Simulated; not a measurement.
## GaH3F− (SMILES [F][GaH3-]): methods side by side

The species is GaH3F− (5 atoms), meant as a singlet with charge -1. As SMILES, `[F][GaH3-]`. Geometry: a GFN2-xTB relaxation, a rough one for these elements and not checked as a minimum.

```xyz
5

F    -0.5006   -0.4959    1.5331
Ga    0.0294    0.0269   -0.0843
H    -0.8739    1.2297   -0.4738
H    -0.1773   -1.1961   -1.0215
H     1.5223    0.4354    0.0466
```

Quantity: the energy change with the F1–Ga2 bond stretched from 1.781 to 2.226 Å, in eV. The values are calculated.

```json
{"level": "SVWN5/STO-3G (restricted)", "kind": "LDA", "program": "unnamed code", "value (eV)": "1.38", "less FCI/STO-3G": "+0.27", "CPU time (all runs)": "2 s"}
{"level": "BLYP/STO-3G (restricted)", "kind": "GGA", "program": "unnamed code", "value (eV)": "1.18", "less FCI/STO-3G": "+0.07", "CPU time (all runs)": "2.7 s"}
{"level": "PBE/STO-3G (restricted)", "kind": "GGA", "program": "unnamed code", "value (eV)": "1.17", "less FCI/STO-3G": "+0.06", "CPU time (all runs)": "3 s"}
{"level": "PBE0/STO-3G (restricted)", "kind": "global hybrid", "program": "unnamed code", "value (eV)": "1.32", "less FCI/STO-3G": "+0.21", "CPU time (all runs)": "2.6 s"}
{"level": "wB97X/STO-3G (restricted)", "kind": "range-separated hybrid", "program": "unnamed code", "value (eV)": "1.37", "less FCI/STO-3G": "+0.26", "CPU time (all runs)": "11 s"}
{"level": "B2PLYP/STO-3G (restricted)", "kind": "double hybrid", "program": "unnamed code", "value (eV)": "1.37", "less FCI/STO-3G": "+0.26", "CPU time (all runs)": "4.2 s"}
{"level": "MP2/STO-3G (restricted)", "kind": "perturbation theory", "program": "unnamed code", "value (eV)": "1.39", "less FCI/STO-3G": "+0.28", "CPU time (all runs)": "0.29 s"}
{"level": "CCSDT(Q)/STO-3G (restricted)", "kind": "coupled cluster or CI", "program": "unnamed code", "value (eV)": "1.11", "less FCI/STO-3G": "0.00", "CPU time (all runs)": "1.4 s"}
{"level": "FCI/STO-3G", "kind": "exact in the basis", "program": "unnamed code", "value (eV)": "1.11", "less FCI/STO-3G": "0.00", "CPU time (all runs)": "41 s"}
```

FCI/STO-3G is exact within its basis and frozen core, so for wave-function methods in that basis the difference is their error; functionals converge differently with the basis, so for them it is only a difference. All-electron rows without a relativistic Hamiltonian named are non-relativistic. Sets without diffuse functions describe the anion poorly. The first shape isn't each level's own minimum. The values span 1.11 to 1.39 eV. All rows use very small basis sets, so none should be taken for the real molecule's value. In the correlated wave-function rows the outer d shell of Ga is correlated, in sets not made for it. Times are those of the runs behind each value, whatever else they computed, on shared processors: orders of magnitude only.

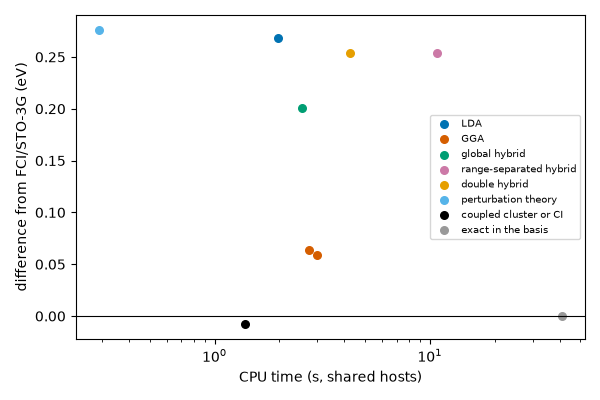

Difference from FCI/STO-3G against processor time, one point a level.

Hardware for the timed runs behind this: one thread of Arm Neoverse V2. The hosts were shared with other jobs. The program was a development build.
